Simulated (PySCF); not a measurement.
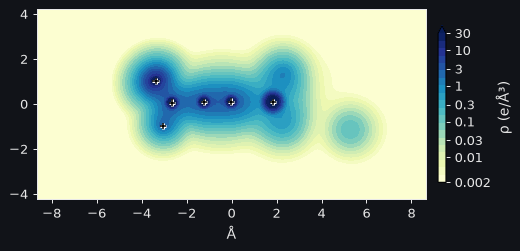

The electron density on a plane through atoms (crosses mark nuclei in the plane).

Theory: PBE0/pcSseg-1, SCF density, gas phase, non-relativistic (PySCF).

Candidates:
A. C$_{6}$H$_{11}$NSSi$_{2}$
B. C$_{2}$H$_{10}$BNSi (SMILES CBNC[SiH3])
C. C$_{4}$H$_{9}$OPSi$_{2}$ (SMILES C[SiH2]P[SiH2]C#CC=O)

> Which system is this?

Candidate C: C$_{4}$H$_{9}$OPSi$_{2}$ on the plane of atoms O8, C7 and H17, which holds Si, C, O and H. C–O (1.20 Å): the density is about 3.3 e/Å³ at the midpoint. C–C (1.21 Å): ρ at the midpoint is about 2.7 e/Å³.

Timing: 3 timed runs behind this (PBE0/pcSseg-1 NMR shielding; inputs of 15 to 21 atoms) needed 37 s to 2.8 min of wall time each, on one thread of Arm Neoverse N1. The hosts were shared with other jobs.
